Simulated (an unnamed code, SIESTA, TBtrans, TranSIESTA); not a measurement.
# Green-function transport: Al chain with an N atom on top of one atom, part 3 of 4

Aim: how much does the transmission of Al chain with an N atom on top of one atom hang on the level of theory? The current runs along the third cell vector; the first and last atoms are layers of the leads.

SIESTA 5.4.2, TranSIESTA 5.4.2, TBtrans 5.4.2 and the unnamed code; PBE, numerical atomic orbitals (DZP), PseudoDojo norm-conserving files converted to PSML; other levels are named step by step (the session's first sound run).

So far, transmission at the Fermi level: step 4 (T(E) at 0 V, case PBE, DZP) 0.936; step 5 (unnamed code, PBE, case plane waves) 1.03. Also open channels of the lead: step 4 2.00.

### Step 6. The junction at zero bias, case energy shift 0.02 Ry

This step: PBE, numerical atomic orbitals (DZP), PseudoDojo norm-conserving files converted to PSML; open system by non-equilibrium Green functions (TranSIESTA 5.4.2).

Changed here: energy shift 0.02 Ry. The energy shift sets how far the orbitals reach: a smaller one gives longer tails, which matter for tunnelling. The electrode was run again at this level first.

File DEV.fdf:

```
SystemLabel DEV
NumberOfAtoms 14
NumberOfSpecies 2
%block ChemicalSpeciesLabel
  1 13 Al
  2 7 N
%endblock ChemicalSpeciesLabel
LatticeConstant 1.0 Ang
%block LatticeVectors
  9.000000 0.000000 0.000000
  0.000000 9.000000 0.000000
  0.000000 0.000000 31.200000
%endblock LatticeVectors
AtomicCoordinatesFormat Ang
%block AtomicCoordinatesAndAtomicSpecies
  4.500000 4.500000 1.200000 1
  4.500000 4.500000 3.600000 1
  4.500000 4.500000 6.000000 1
  4.500000 4.500000 8.400000 1
  4.500000 4.500000 10.800000 1
  4.500000 4.500000 13.200000 1
  4.500000 4.500000 15.600000 1
  6.131300 4.500000 15.600000 2
  4.500000 4.500000 18.000000 1
  4.500000 4.500000 20.400000 1
  4.500000 4.500000 22.800000 1
  4.500000 4.500000 25.200000 1
  4.500000 4.500000 27.600000 1
  4.500000 4.500000 30.000000 1
%endblock AtomicCoordinatesAndAtomicSpecies
XC.Functional GGA
XC.Authors PBE
PAO.BasisSize DZP
PAO.EnergyShift 0.02 Ry
PAO.SplitNorm 0.15
Mesh.Cutoff 300 Ry
ElectronicTemperature 300 K
Spin non-polarized
MaxSCFIterations 200
SCF.MustConverge true
SCF.DM.Tolerance 0.002
SCF.H.Tolerance 0.03 eV
TS.SCF.DM.Tolerance 0.0001
TS.SCF.H.Tolerance 2.205e-04 Ry
SCF.Mixer.Method Pulay
SCF.Mixer.Weight 0.1
SCF.Mixer.History 10
WriteMullikenPop 1
%block kgrid.MonkhorstPack
  1 0 0 0.0
  0 1 0 0.0
  0 0 5 0.0
%endblock kgrid.MonkhorstPack
%block TS.Elecs
  Left
  Right
%endblock TS.Elecs
%block TS.Elec.Left
  HS ELEC.TSHS
  DM-init bulk
  chemical-potential Left
  semi-inf-direction -A3
  electrode-position 1
  bulk true
  Eta 0.0001 eV
  Out-of-core true
  tbt.Out-of-core false
%endblock TS.Elec.Left
%block TS.Elec.Right
  HS ELEC.TSHS
  DM-init bulk
  chemical-potential Right
  semi-inf-direction +A3
  electrode-position end -1
  bulk true
  Eta 0.0001 eV
  Out-of-core true
  tbt.Out-of-core false
%endblock TS.Elec.Right
%block TS.ChemPots
  Left
  Right
%endblock TS.ChemPots
%block TS.ChemPot.Left
  mu V/2
  contour.eq
    begin
      C-Left
      T-Left
    end
%endblock TS.ChemPot.Left
%block TS.Contour.C-Left
  part circle
  from -40.0 eV + V/2 to -10 kT + V/2
  points 25
  method g-legendre
%endblock TS.Contour.C-Left
%block TS.Contour.T-Left
  part tail
  from prev to inf
  points 10
  method g-fermi
%endblock TS.Contour.T-Left
%block TS.ChemPot.Right
  mu -V/2
  contour.eq
    begin
      C-Right
      T-Right
    end
%endblock TS.ChemPot.Right
%block TS.Contour.C-Right
  part circle
  from -40.0 eV - V/2 to -10 kT - V/2
  points 25
  method g-legendre
%endblock TS.Contour.C-Right
%block TS.Contour.T-Right
  part tail
  from prev to inf
  points 10
  method g-fermi
%endblock TS.Contour.T-Right
TS.Elecs.Neglect.Principal true
TS.Contours.Eq.Pole 2.5 eV
%block TS.Contours.nEq
  neq
%endblock TS.Contours.nEq
%block TS.Contour.nEq.neq
  part line
  from -|V|/2 - 5 kT to |V|/2 + 5 kT
  delta 0.02 eV
  method mid-rule
%endblock TS.Contour.nEq.neq
SaveElectrostaticPotential true
DM.UseSaveDM true
SolutionMethod transiesta
TS.Voltage 0 eV
TS.SCF.dQ.Converge false
TS.Contours.nEq.Eta 0.005 eV
```

Launch:

```bash
OMP_NUM_THREADS=1 mpirun -n 2 siesta DEV.fdf > short.scf0.out
```

The log of the run:

```text
[...]
initatomlists: Number of atoms, orbitals, and projectors:     14   182   242
siesta: k-grid: Number of k-points = 3
ts: Voltage                                         =    0.0000 Volts
Attempting to read DM, EDM from TSDE file... Failed...
Attempting to read DM from file... Failed...
InitMesh: MESH = 96 x 96 x 360 = 3317760
[...]
iscf     Eharris(eV)        E_KS(eV)     FreeEng(eV)     dDmax    Ef(eV) dHmax(eV)
[...]
ts-scf:   10    -1320.825553    -1320.888003    -1320.888003  0.001651 -3.629451  0.004721
[...]
ts-q:    18.783    10.805     1.212    10.805     1.212  0.116E-01
ts-scf:   13    -1320.893902    -1320.894884    -1320.894884  0.000032 -3.629451  0.000139
[...]
SCF Convergence by DM+H criterion
max |DM_out - DM_in|         :     0.0000322251
max |H_out - H_in|      (eV) :     0.0001394467
     Q(TS) - Q(dev)          :     0.0116133146
SCF cycle converged after 13 iterations
Total charge                  [Q]  :     44.01161
Excess charge                [dQ]  :  1.16133E-02
siesta:         Total =   -1067.993572
siesta:         Fermi =      -3.629451
dhscf: Vacuum level (max, mean) =    1.266796    0.024504 eV
Job completed
```

The open region is not held to a fixed charge; it ends 0.012 electron over neutrality, which is small. The largest force on an atom between the electrode layers and over 3 Å from them is 5.3 eV/Å, so this geometry lies far from its minimum at this level.

### Step 7. Transmission at zero bias, case energy shift 0.02 Ry

This step: PBE, numerical atomic orbitals (DZP), PseudoDojo norm-conserving files converted to PSML; open system by non-equilibrium Green functions (TBtrans 5.4.2).

File TBT.fdf:

```
TS.Voltage 0 eV
%block TBT.k
  1 0 0 0.0
  0 1 0 0.0
  0 0 1 0.0
%endblock TBT.k
%block TBT.Contour.line
  from -2.0125 eV to 2.0125 eV
  delta 0.025 eV
  method mid-rule
%endblock TBT.Contour.line
TBT.T.Bulk true
TBT.DOS.Gf true
TBT.T.Eig 3
TBT.Elecs.Eta 0.0001 eV
TBT.DOS.A true
TBT.Current.Orb true
%include DEV.fdf
```

Launch:

```bash
OMP_NUM_THREADS=1 mpirun -n 2 tbtrans TBT.fdf > short.tbt0.out
```

The log of the run:

```text
[set-up: chosen lines alone; mixer, timer, moment and ruler lines and repeats of a warning are left out throughout]
                           *  WELCOME TO TBtrans  *
reinit: Reading from file TBT.fdf
reinit: System Label: DEV
tbt: Number of transport k-points = 1
tbt: Electronic temperature (reference)             =  300.0000 K
tbt: No applied bias
tbt:           >> Electrodes <<
tbt: >> Left
tbt:   Chemical shift                               =    0.000000 eV
tbt:   Electronic temperature                       =  300.000000 K
[...]
tbt:   Chemical shift                               =    0.000000 eV
tbt:   Electronic temperature                       =  300.000000 K
tbt:   Electrode self-energy imaginary Eta          =  0.1000E-03 eV
ts:              >> TBtrans contour <<
 Left principal cell is perfect!
 Right principal cell is perfect!
Region (6): [A]-device
  [ 5 -- 10 ]
  [ 1 -- 4 ]
  [ 5 -- 7 ]
  [ 11 -- 14 ]
Region (3): [TRI] device region
tbt: Estimated file size of DEV.TBT.nc: 3.397 MB
[...]
Currents (ensure entire Fermi function window):
Left -> Right, V [V] / I [A]:  0.00000     V /  0.00000     A
Left -> Right, V [V] / P [W]:  0.00000     V /  0.00000     W
```

One spin; set to 0 where a lead has no channel. Transmission against energy, zero at the Fermi level:

```csv
energy (eV),transmission
-2.000,0.414
-1.800,0.287
-1.600,0.158
-1.400,0.0471
-1.200,0
-1.000,0
-0.800,0
-0.600,0
-0.400,0
-0.375,0.997
-0.200,0.921
-0.125,0.941
0.000,0.918
0.200,0.840
0.400,0.775
0.600,0.760
0.800,0.866
1.000,1.13
1.200,1.20
1.400,1.23
1.600,1.27
1.800,1.32
2.000,1.39
```

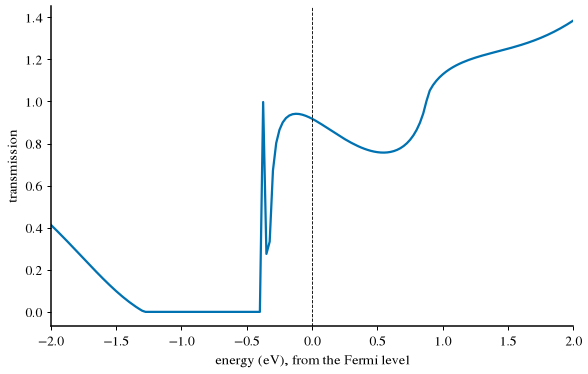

Transmission against energy.

The conductance is 0.916 G0, 2.0 % under that of the case PBE, DZP. The largest eigenchannels at the Fermi level pass 0.79 and 0.13.

### Step 8. Self-consistent junction, 0 V, case basis TZP

This step: PBE, numerical atomic orbitals (TZP), PseudoDojo norm-conserving files converted to PSML; open system by non-equilibrium Green functions (TranSIESTA 5.4.2).

Changed here: basis TZP. A smaller basis is cheaper as a rule and a larger one more complete; the conductance shows what that is worth. The electrode was run again at this level first.

Edit DEV.fdf of step 6 so:

```diff
@@ -32,4 +32,4 @@
 XC.Authors PBE
-PAO.BasisSize DZP
-PAO.EnergyShift 0.02 Ry
+PAO.BasisSize TZP
+PAO.EnergyShift 0.01 Ry
 PAO.SplitNorm 0.15
```

Launch:

```bash
OMP_NUM_THREADS=1 mpirun -n 2 siesta DEV.fdf > tzp.scf0.out
```

The log of the run:

```text
[...]
initatomlists: Number of atoms, orbitals, and projectors:     14   238   242
siesta: k-grid: Number of k-points = 3
ts: Voltage                                         =    0.0000 Volts
Attempting to read DM, EDM from TSDE file... Failed...
Attempting to read DM from file... Failed...
InitMesh: MESH = 96 x 96 x 360 = 3317760
[...]
iscf     Eharris(eV)        E_KS(eV)     FreeEng(eV)     dDmax    Ef(eV) dHmax(eV)
[...]
ts-scf:   11    -1316.099729    -1316.085268    -1316.085268  0.000561 -4.027892  0.016512
[...]
ts-q:    18.690    10.709     1.305    10.709     1.305  0.847E-02
ts-scf:   14    -1316.055906    -1316.056837    -1316.056837  0.000017 -4.027892  0.000033
[...]
SCF Convergence by DM+H criterion
max |DM_out - DM_in|         :     0.0000170963
max |H_out - H_in|      (eV) :     0.0000327501
     Q(TS) - Q(dev)          :     0.0084686526
SCF cycle converged after 14 iterations
Total charge                  [Q]  :     44.00847
Excess charge                [dQ]  :  8.46865E-03
siesta:         Total =   -1070.948919
siesta:         Fermi =      -4.027892
dhscf: Vacuum level (max, mean) =    1.065211    0.001189 eV
Job completed
```

The open region is not held to a fixed charge; it ends 0.0085 electron over neutrality, which is small. The largest force on an atom between the electrode layers and over 3 Å from them is 5.4 eV/Å, so this geometry lies far from its minimum at this level.

### Step 9. T(E) at 0 V, case basis TZP

This step: PBE, numerical atomic orbitals (TZP), PseudoDojo norm-conserving files converted to PSML; open system by non-equilibrium Green functions (TBtrans 5.4.2).

TBT.fdf is that of step 7.

Launch:

```bash
OMP_NUM_THREADS=1 mpirun -n 2 tbtrans TBT.fdf > tzp.tbt0.out
```

The log of the run:

```text
[set-up: chosen lines alone; mixer, timer, moment and ruler lines and repeats of a warning are left out throughout]
                           *  WELCOME TO TBtrans  *
reinit: Reading from file TBT.fdf
reinit: System Label: DEV
tbt: Number of transport k-points = 1
tbt: Electronic temperature (reference)             =  300.0000 K
tbt: No applied bias
tbt:           >> Electrodes <<
tbt: >> Left
tbt:   Chemical shift                               =    0.000000 eV
tbt:   Electronic temperature                       =  300.000000 K
[...]
tbt:   Chemical shift                               =    0.000000 eV
tbt:   Electronic temperature                       =  300.000000 K
tbt:   Electrode self-energy imaginary Eta          =  0.1000E-03 eV
ts:              >> TBtrans contour <<
 Left principal cell is perfect!
 Right principal cell is perfect!
Region (6): [A]-device
  [ 5 -- 10 ]
  [ 1 -- 4 ]
  [ 5 -- 9 ]
  [ 11 -- 14 ]
  [ 6 -- 10 ]
Region (2): [TRI] device region
tbt: Estimated file size of DEV.TBT.nc: 6.043 MB
[...]
Currents (ensure entire Fermi function window):
Left -> Right, V [V] / I [A]:  0.00000     V /  0.00000     A
Left -> Right, V [V] / P [W]:  0.00000     V /  0.00000     W
```

One spin; set to 0 where a lead has no channel. Table of transmission by energy, zero at the Fermi level:

```csv
energy (eV),transmission
-2.0000,0.435
-1.7500,0.275
-1.5000,0.114
-1.2500,0
-1.0000,0
-0.7500,0
-0.5000,0
-0.2500,0.997
-0.2000,1.00
0.0000,0.942
0.2500,0.827
0.5000,0.755
0.7500,0.800
1.0000,1.13
1.2500,1.23
1.5000,1.28
1.7500,1.34
2.0000,1.44
```

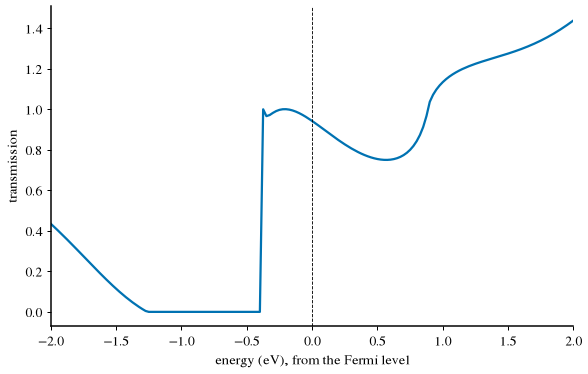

Transmission, plotted against energy.

The conductance is 0.942 G0, 0.70 % over that of the case PBE, DZP. The largest eigenchannels at the Fermi level pass 0.82 and 0.12. By hand: Mott's formula S = −(π²k²T/3e) d ln T/dE has the factor 7.33 µV/K × eV at 300 K; T(−0.05 eV) = 0.9636 and T(+0.05 eV) = 0.9194 give a slope of -0.469 per eV and S ≈ 3.44 µV/K, against 3.35 from the full integral.

### Step 10. Self-consistent junction, 0 V, case functional LDA

This step: LDA, numerical atomic orbitals (DZP), PseudoDojo norm-conserving files converted to PSML; open system by non-equilibrium Green functions (TranSIESTA 5.4.2).

Changed here: functional LDA. The functional moves the levels of the channel against the Fermi level. The electrode was run again at this level first.

Edit DEV.fdf of step 8 so:

```diff
@@ -30,5 +30,5 @@
 %endblock AtomicCoordinatesAndAtomicSpecies
-XC.Functional GGA
-XC.Authors PBE
-PAO.BasisSize TZP
+XC.Functional LDA
+XC.Authors PW92
+PAO.BasisSize DZP
 PAO.EnergyShift 0.01 Ry
```

Launch:

```bash
OMP_NUM_THREADS=1 mpirun -n 2 siesta DEV.fdf > lda.scf0.out
```

The log of the run:

```text
[...]
initatomlists: Number of atoms, orbitals, and projectors:     14   182   242
siesta: k-grid: Number of k-points = 3
ts: Voltage                                         =    0.0000 Volts
Attempting to read DM, EDM from TSDE file... Failed...
Attempting to read DM from file... Failed...
InitMesh: MESH = 96 x 96 x 360 = 3317760
[...]
iscf     Eharris(eV)        E_KS(eV)     FreeEng(eV)     dDmax    Ef(eV) dHmax(eV)
[...]
ts-scf:   10    -1339.967960    -1339.900223    -1339.900223  0.001440 -4.118869  0.014695
[...]
ts-q:    18.699    10.715     1.298    10.715     1.298  0.956E-02
ts-scf:   13    -1339.880447    -1339.879066    -1339.879066  0.000036 -4.118869  0.000099
[...]
SCF Convergence by DM+H criterion
max |DM_out - DM_in|         :     0.0000356473
max |H_out - H_in|      (eV) :     0.0000990486
     Q(TS) - Q(dev)          :     0.0095562915
SCF cycle converged after 13 iterations
Total charge                  [Q]  :     44.00956
Excess charge                [dQ]  :  9.55629E-03
siesta:         Total =   -1083.298183
siesta:         Fermi =      -4.118869
dhscf: Vacuum level (max, mean) =    1.094595    0.006552 eV
Job completed
```

The open region is not held to a fixed charge; it ends 0.0096 electron over neutrality, which is small. The largest force on an atom between the electrode layers and over 3 Å from them is 4.6 eV/Å, so this geometry lies far from its minimum at this level.

### Step 11. Transmission at zero bias, case functional LDA

This step: LDA, numerical atomic orbitals (DZP), PseudoDojo norm-conserving files converted to PSML; open system by non-equilibrium Green functions (TBtrans 5.4.2).

TBT.fdf is that of step 9.

Launch:

```bash
OMP_NUM_THREADS=1 mpirun -n 2 tbtrans TBT.fdf > lda.tbt0.out
```

The log of the run:

```text
[set-up: chosen lines alone; mixer, timer, moment and ruler lines and repeats of a warning are left out throughout]
                           *  WELCOME TO TBtrans  *
reinit: Reading from file TBT.fdf
reinit: System Label: DEV
tbt: Number of transport k-points = 1
tbt: Electronic temperature (reference)             =  300.0000 K
tbt: No applied bias
tbt:           >> Electrodes <<
tbt: >> Left
tbt:   Chemical shift                               =    0.000000 eV
tbt:   Electronic temperature                       =  300.000000 K
[...]
tbt:   Electronic temperature                       =  300.000000 K
tbt:   Electrode self-energy imaginary Eta          =  0.1000E-03 eV
ts:              >> TBtrans contour <<
 Left principal cell is perfect!
 Right principal cell is perfect!
Region (6): [A]-device
  [ 5 -- 10 ]
  [ 1 -- 4 ]
  [ 5 -- 9 ]
  [ 11 -- 14 ]
  [ 6 -- 10 ]
Region (2): [TRI] device region
tbt: Estimated file size of DEV.TBT.nc: 3.687 MB
[...]
Currents (ensure entire Fermi function window):
Left -> Right, V [V] / I [A]:  0.00000     V /  0.00000     A
Left -> Right, V [V] / P [W]:  0.00000     V /  0.00000     W
```

One spin; set to 0 where a lead has no channel. The transmission by energy, zero at the Fermi level:

```csv
energy (eV),transmission
-2.0000,0.424
-1.7500,0.265
-1.5000,0.107
-1.2500,0
-1.0000,0
-0.7500,0
-0.5000,0
-0.2500,0.993
0.0000,0.934
0.2500,0.825
0.5000,0.770
0.7500,0.885
1.0000,1.17
1.2500,1.24
1.5000,1.28
1.7500,1.34
2.0000,1.44
```

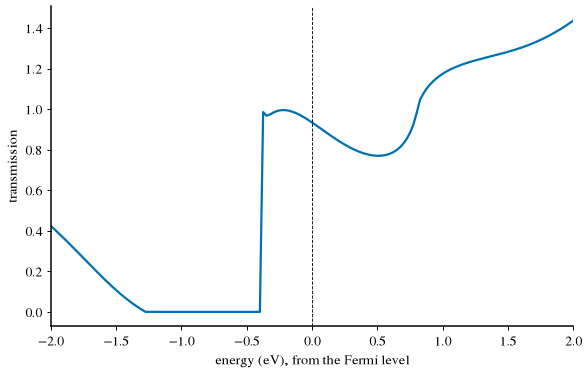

Transmission against energy.

The conductance is 0.933 G0, within 0.5 % of that of the case PBE, DZP. The largest eigenchannels at the Fermi level pass 0.81 and 0.12. By hand: Mott's formula S = −(π²k²T/3e) d ln T/dE has the factor 7.33 µV/K × eV at 300 K; T(−0.05 eV) = 0.9546 and T(+0.05 eV) = 0.9111 give a slope of -0.466 per eV and S ≈ 3.42 µV/K, against 3.33 from the full integral.

### Step 12. Self-consistent junction, 0 V, case basis DZ

This step: PBE, numerical atomic orbitals (DZ), PseudoDojo norm-conserving files converted to PSML; open system by non-equilibrium Green functions (TranSIESTA 5.4.2).

Changed here: basis DZ. A smaller basis is cheaper as a rule and a larger one more complete; the conductance shows what that is worth. The electrode was run again at this level first.

Edit DEV.fdf of step 10 so:

```diff
@@ -30,5 +30,5 @@
 %endblock AtomicCoordinatesAndAtomicSpecies
-XC.Functional LDA
-XC.Authors PW92
-PAO.BasisSize DZP
+XC.Functional GGA
+XC.Authors PBE
+PAO.BasisSize DZ
 PAO.EnergyShift 0.01 Ry
```

Launch:

```bash
OMP_NUM_THREADS=1 mpirun -n 2 siesta DEV.fdf > dz.scf0.out
```

The log of the run:

```text
[...]
initatomlists: Number of atoms, orbitals, and projectors:     14   112   242
siesta: k-grid: Number of k-points = 3
ts: Voltage                                         =    0.0000 Volts
Attempting to read DM, EDM from TSDE file... Failed...
Attempting to read DM from file... Failed...
InitMesh: MESH = 96 x 96 x 360 = 3317760
[...]
iscf     Eharris(eV)        E_KS(eV)     FreeEng(eV)     dDmax    Ef(eV) dHmax(eV)
[...]
ts-scf:   10    -1315.067879    -1315.082350    -1315.082350  0.000732 -3.993603  0.010687
[...]
ts-q:    18.810    10.822     1.189    10.822     1.189  0.103E-01
ts-scf:   13    -1315.065155    -1315.063628    -1315.063628  0.000063 -3.993603  0.000038
[...]
SCF Convergence by DM+H criterion
max |DM_out - DM_in|         :     0.0000632800
max |H_out - H_in|      (eV) :     0.0000379057
     Q(TS) - Q(dev)          :     0.0103135177
SCF cycle converged after 13 iterations
Total charge                  [Q]  :     44.01031
Excess charge                [dQ]  :  1.03135E-02
siesta:         Total =   -1069.269141
siesta:         Fermi =      -3.993603
dhscf: Vacuum level (max, mean) =    1.268205    0.005755 eV
Job completed
```

The open region is not held to a fixed charge; it ends 0.010 electron over neutrality, which is small. The largest force on an atom between the electrode layers and over 3 Å from them is 6.6 eV/Å, so this geometry lies far from its minimum at this level.

(Continued in part 4 of 4.)

[Logs are printed without paths, hosts, clocks, repeated set-up lines and the standing remarks that a program may print on its own settings, such as how far it seeks lower states.]

[Hosts, paths, dates, database ids (printed as entryN), source tags and the programs' standing remarks are cut or masked in the printed files.]

[The hand estimate by Mott's formula is printed only where it lies within 25 % of the full integral.]
